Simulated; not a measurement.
# Single-point calculation, with input and output: Ca3W

Ca3W (8 atoms in the cell), computed with DFT PBE, scalar-relativistic, plane waves, PAW, no spin polarisation.

The structure was made by swapping elements on the sites of another compound; it need not be a known phase. It belongs to a series of runs on one base structure; here: Ni3Sn (D0_19) type (P6_3/mmc, No. 194). Figures and captions count atoms from 1; the log counts them from 0 in places.

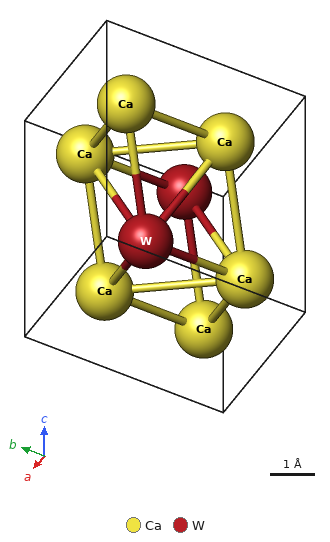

The input geometry (ball-and-stick view of the cell of the calculation, seen at an oblique angle).

Input file:
```yaml
crystal:
  lattice:
    - [6.6476433539, 0.0, 0.0]
    - [-3.323821677, 5.7570280198, 0.0]
    - [0.0, 0.0, 5.3357594718]
  atoms:
    - { symbol: Ca, position: [0.833, 0.666, 0.25] }
    - { symbol: Ca, position: [0.167, 0.833, 0.75] }
    - { symbol: Ca, position: [0.334, 0.167, 0.25] }
    - { symbol: Ca, position: [0.167, 0.334, 0.75] }
    - { symbol: Ca, position: [0.833, 0.167, 0.25] }
    - { symbol: Ca, position: [0.666, 0.833, 0.75] }
    - { symbol: W, position: [0.3333333333, 0.6666666667, 0.25] }
    - { symbol: W, position: [0.6666666667, 0.3333333333, 0.75] }
basis:
  ecutwfc: 420
kpoints:
  mp_grid: { grid: [3, 3, 4] }
hamiltonian:
  xc: pbe
scf:
  occupations: { method: gaussian, width: 0.1 }
  lower_state_search: "off"
output:
  forces: true
  stress: true
  eigenvalues: true
```

Machine: 1 thread of Intel Xeon @ 2.50GHz (Skylake/Cascade Lake), 192 GiB of memory available, shared host.

Launched with:
```bash
dft run input.yaml --threads 1 --pin off --max-ram 2560MiB --backend cpu --events-out ev --progress --plain --runs-dir out
```

Log:
```
Engine: dft, x86_64-unknown-linux-gnu
Pseudopotentials: kind: paw
Pseudopotential: Ca, paw, valence charge 10, recommended cutoff 420 eV (normal), Ca.paw
Pseudopotential: W, paw, valence charge 14, recommended cutoff 420 eV (normal), W.paw
Functional definition: PBE
  parameter kappa = 0.804
  parameter beta = 0.06672455060314922
  exchange = pbe_x(kappa = kappa, mu = beta*pi^2/3)
  correlation = pbe_c(beta = beta)
Crystal: 8 atoms, lattice volume = 204.203 Å³
Basis set: ecut = 420 eV, 3977 PW (Γ), exchange–correlation on 90×90×72 points (8 copies of the dense FFT grid, shifted against one another)
Bands: 53, of which v1, the nominal top of the filled ones, is band 44 counted from 1 (43 counted from 0)
Symmetry: 24 space group operations
Space group: P63/mmc (ITA 194), of the structure as read, at distance tolerance 5.9e-5 Å
k-points: 9 of 36
Non-local potential: Ca, projectors of the file, l = 0: 3, l = 1: 2, l = 2: 2
Non-local potential: W, projectors of the file, l = 0: 3, l = 1: 2, l = 2: 2, l = 3: 1
PAW form: soft (Blöchl's): semilocal exchange-correlation on the pseudo side does not see the compensation charge
PAW one-centre angular grid: Ca, 110 points (default); XC on 64 Gauss nodes
PAW one-centre angular grid: W, 590 points (default); XC on 64 Gauss nodes
Initial density: superposition of atomic densities (neutral atoms: chi_scale 0, normalization atom), corrected by the library's trained network
Initial wavefunctions: pseudopotential atomic-orbital guess
Functional: x = pbe(κ = 0.804, μ = 0.2195149727645171), c = pbe(β = 0.06672455060314922)
SCF iter   1: F=—  HF=-31662.282512 eV  |F-HF|=—  |Δ(HF+E_count)|=         —  Δρ=4.69e-3  dr2=1.48e-1  ethr=1.77e-3  ⟨swp⟩=9.3  Hψ=2233  notcnv=0
preconditioner: auto → Kerker (q_TF=auto, 2.371 Å⁻¹)  [metal: Δε(μ)=0.029 eV  Ē_g=2.264 eV  σ=0.100 eV  W_gap=0.16  n_scr=46 (ndim 8)  ℏωp=12.7 eV  f_vac=0.000  D(μ)=31.60/eV (n_scr^D=524)]
SCF iter   2: F=—  HF=-31662.273028 eV  |F-HF|=—  |Δ(HF+E_count)|=   9.48e-3  Δρ=1.97e-3  dr2=1.84e-2  ethr=1.68e-4  ⟨swp⟩=1.0  Hψ=549  notcnv=0
SCF iter   3: F=—  HF=-31662.272123 eV  |F-HF|=—  |Δ(HF+E_count)|=   9.06e-4  Δρ=6.77e-4  dr2=1.38e-3  ethr=2.09e-5  ⟨swp⟩=2.0  Hψ=498  notcnv=0
SCF iter   4: F=—  HF=-31662.272108 eV  |F-HF|=—  |Δ(HF+E_count)|=   1.51e-5  Δρ=1.36e-4  dr2=5.20e-5  ethr=1.57e-6  ⟨swp⟩=2.0  Hψ=541  notcnv=0
SCF iter   5: F=—  HF=-31662.271913 eV  |F-HF|=—  |Δ(HF+E_count)|=   1.94e-4  Δρ=5.38e-5  dr2=4.85e-6  ethr=5.90e-8  ⟨swp⟩=2.0  Hψ=570  notcnv=0
SCF iter   6: F=—  HF=-31662.271913 eV  |F-HF|=—  |Δ(HF+E_count)|=   3.67e-7  Δρ=1.70e-5  dr2=5.67e-7  ethr=5.51e-9  ⟨swp⟩=2.1  Hψ=700  notcnv=0
SCF iter   7: F=-31662.271913 eV  HF=-31662.271913 eV  |F-HF|=3.00e-9  |Δ(HF+E_count)|=   1.09e-7  Δρ=2.91e-6  dr2=2.34e-8  ethr=1.14e-10  ⟨swp⟩=10.0  Hψ=1988  notcnv=0
SCF 1 converged in 7 iterations: F = -31662.271913 eV  dr2 = 2.34e-8
  greatest PAW one-centre occupation: 1.000 electrons in one spin orbital (limit 2), on the W atom at site 7 (counted from 0), in its partial waves of l = 0
```

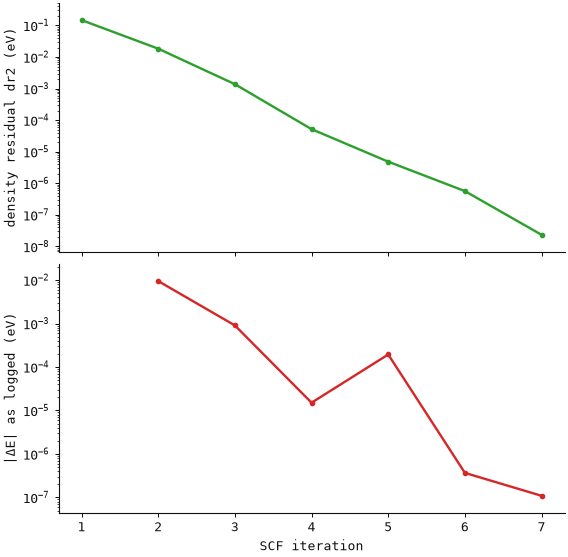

Convergence of the self-consistent field: density residual dr2 and size of the energy change against the SCF iteration. The residual falls at every step.

```
SCF converged after 7 iterations
Free energy (F): -31662.271913 eV
Harris-Foulkes:  -31662.271913 eV  (|F-HF|=3.00e-9)
Internal energy: -31662.112106 eV  (E = F + TS)
E sigma→0 (E₀):  -31662.192010 eV
Entropy (-TS):   -0.159807 eV (-19.976 meV/atom)
Fermi energy:    9.722206 eV
--- Per-component energies (eV) ---
  E_band       = -1175.551448
  E_kinetic    = 2572.282615
  E_local      = -6162.110734  (includes V_loc(G=0)·N_el)
  E_nonlocal   = 395.938594
  E_hartree    = 2078.244887
  E_xc         = -1352.487013
  E_vxc        = -1498.720194  (∫ρ·V_xc dr)
  E_paw        = -22277.110948  (= ΣΔE_a)
  E_vpaw       = -639.425834  (= ΣTr[D̂ρ^β])
  E_aug_tail   = -0.000161  (compensation charges beyond the density's cutoff)
  E_ewald      = -6916.869347
  E_smearing   = -0.159807  (= −TS)
  E_closure    = 0.000000  (closes the sum)
  Σ components = -31662.271913   (vs F -31662.271913, Δ=0.00e0)
--- Forces (eV/Å), atoms counted from 1 ---
  atom   1  Ca     0.00000000    -1.22406346     0.00000000
  atom   2  Ca     1.06007005    -0.61203173     0.00000000
  atom   3  Ca     1.06007005     0.61203173     0.00000000
  atom   4  Ca    -0.00000000     1.22406346     0.00000000
  atom   5  Ca    -1.06007005     0.61203173     0.00000000
  atom   6  Ca    -1.06007005    -0.61203173     0.00000000
  atom   7  W      0.00000000     0.00000000     0.00000000
  atom   8  W      0.00000000    -0.00000000     0.00000000
  max |Σ_I F_I| component: 6.67e-16 eV/Å
--- Stress (GPa, compression-positive) ---
        4.938907      -0.000000      -0.000000
       -0.000000       4.938907       0.000000
       -0.000000       0.000000       5.177645
  P = ⅓ Tr σ = 5.0185 GPa (50.185 kbar)
--- Band table (eV; the first three rows and the last of 9) ---
  k-point 0: bands = ["-63.5515", "-63.5515", "-30.7653", "-30.6867", "-30.6867", "-30.6792", "-30.6452", "-30.6452", "-27.7866", "-27.7850", "-27.7735", "-27.7735", "-27.7719", "-27.7719", "-12.1961", "-12.0794", "-12.0565", "-11.8815", "-11.8815", "-11.8680", "-11.8680", "-11.8617", "-11.8617", "-11.6664", "-11.6391", "-11.6391", "-11.6104", "-11.6104", "-11.5697", "-11.5697", "-11.5656", "-11.4926", "4.7010", "7.4243", "8.2447", "8.4620", "8.4620", "8.6668", "8.6668", "8.7944", "8.7944", "8.7995", "9.3715", "9.7051", "10.1251", "10.1251", "10.1837", "10.1837", "10.8224", "11.4553", "11.4553", "11.7921", "11.9596"]
  k-point 1: bands = ["-63.5515", "-63.5515", "-30.7531", "-30.6923", "-30.6805", "-30.6805", "-30.6512", "-30.6512", "-27.7858", "-27.7847", "-27.7734", "-27.7734", "-27.7723", "-27.7723", "-12.1844", "-12.1279", "-11.9719", "-11.9719", "-11.9563", "-11.9125", "-11.9125", "-11.7380", "-11.7380", "-11.6484", "-11.6484", "-11.6414", "-11.6358", "-11.6061", "-11.6061", "-11.5504", "-11.5504", "-11.5185", "5.1135", "7.1495", "8.1306", "8.2003", "8.2003", "8.5805", "8.5805", "8.7303", "9.3154", "9.3240", "9.3240", "9.6676", "9.6676", "10.1570", "10.3245", "10.9524", "10.9524", "11.4495", "11.4495", "11.8064", "11.8157"]
  k-point 2: bands = ["-63.5515", "-63.5515", "-30.7232", "-30.7232", "-30.6657", "-30.6657", "-30.6657", "-30.6657", "-27.7847", "-27.7847", "-27.7730", "-27.7730", "-27.7730", "-27.7730", "-12.1593", "-12.1593", "-11.9796", "-11.9796", "-11.9796", "-11.9796", "-11.7963", "-11.7963", "-11.6616", "-11.6616", "-11.6616", "-11.6616", "-11.5804", "-11.5804", "-11.5708", "-11.5708", "-11.5708", "-11.5708", "6.1602", "6.1602", "8.2691", "8.2691", "8.2739", "8.2739", "8.2739", "8.2739", "9.6511", "9.6511", "9.6511", "9.6511", "9.7380", "9.7380", "11.1008", "11.1008", "11.5317", "11.5317", "11.5317", "11.5317", "11.8871"]
  k-point 8: bands = ["-63.5515", "-63.5515", "-30.6950", "-30.6950", "-30.6949", "-30.6949", "-30.6658", "-30.6658", "-27.7847", "-27.7847", "-27.7723", "-27.7723", "-27.7723", "-27.7723", "-11.9919", "-11.9919", "-11.9732", "-11.9732", "-11.9611", "-11.9611", "-11.8154", "-11.8154", "-11.7405", "-11.7405", "-11.6966", "-11.6966", "-11.6510", "-11.6510", "-11.6010", "-11.6010", "-11.5529", "-11.5529", "6.9426", "6.9426", "8.0142", "8.0142", "8.2572", "8.2572", "9.2045", "9.2045", "9.3671", "9.3671", "9.6692", "9.6692", "9.7523", "9.7523", "10.2024", "10.2024", "10.8631", "10.8631", "11.2117", "11.2117", "11.7282"]
```

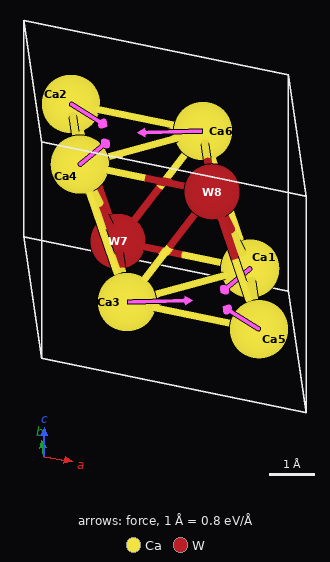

Forces on the atoms as pink arrows (ball-and-stick view of the cell of the calculation, seen at an oblique angle; atoms are numbered from 1 in the order of the input). The largest act on all 6 Ca atoms (1.22 eV/Å). The geometry is not a stationary point of this energy.

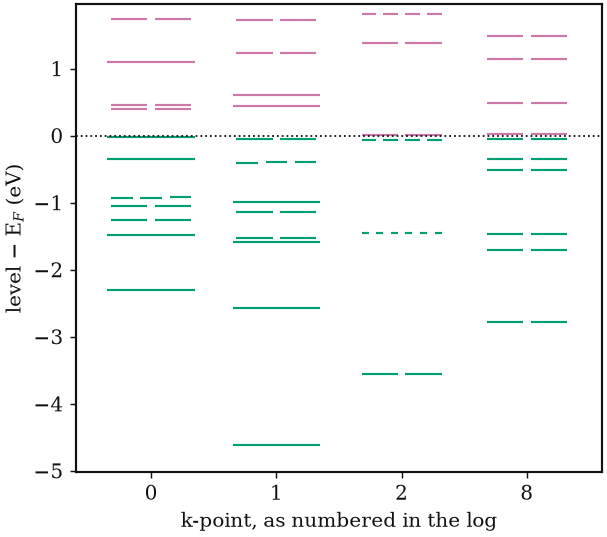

Kohn–Sham levels near the Fermi level (dotted) at the few k-points that the log prints; levels within 0.02 eV of each other stand side by side. The system is metallic on the full mesh.

Results in brief:

| quantity | value |
| --- | --- |
| outcome | converged |
| space group (tolerance 0.01 Å) | P6₃/mmc (194) |
| electrons treated | 88 |
| free energy | −31662.2719 eV |
| Fermi energy | 9.722 eV |
| gap on the k-point mesh | none (metallic) |
| pressure | 5.02 GPa |
| largest force (length of the vector) | 1.224 eV/Å |
| wall time | 6.5 s |
| peak memory | 0.49 GiB |

Spin–orbit coupling is left out, which matters for W. The cell is under a pressure of 5.0 GPa at this level, so it is not at its equilibrium volume.
